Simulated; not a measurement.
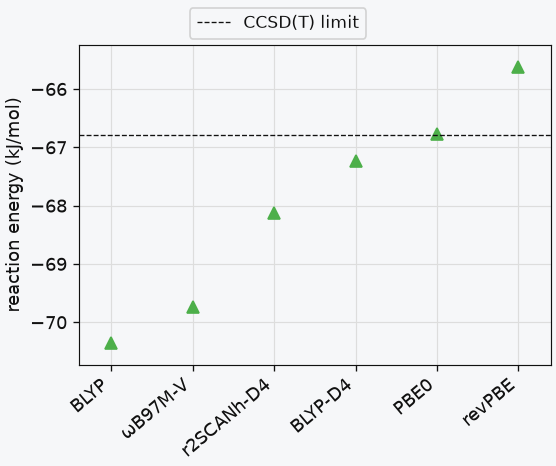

Electronic reaction energy of HfHSCl₃ ([SH][Hf]([Cl])([Cl])[Cl]) + HCl (Cl) → HfCl₄ ([Cl][Hf]([Cl])([Cl])[Cl]) + H₂S (S) (SMILES in brackets) at several levels (functionals in def2-TZVPP unless a basis is named), isolated molecules at PBE0-D4 triple-zeta geometries, minima by their frequencies, no zero-point or thermal terms. The line is frozen-core CCSD(T) at the basis limit (MP2 extrapolated from triple and quadruple zeta, plus CCSD(T) less MP2 in a smaller set). No dispersion term is added to BLYP, PBE0 and revPBE. Core potentials past Kr.

Which level comes closest to the line (CCSD(T) limit), and which misses most?

Answer. Closest PBE0 (−66.8 kJ/mol), against −66.8 kJ/mol; farthest BLYP (−70.3 kJ/mol).

Give the values.

Answer.
```tsv
level	kJ/mol	less CCSD(T) limit
BLYP	−70.3	−3.6
ωB97M-V	−69.7	−3.0
r2SCANh-D4	−68.1	−1.3
BLYP-D4	−67.2	−0.5
PBE0	−66.8	0.0
revPBE	−65.6	1.2
CCSD(T) limit	−66.8	0.0
```

Note: outer-core shells are correlated without core-valence functions, which makes the correlated values less sure; spin-orbit coupling is left out, and with Hf it can shift these values.
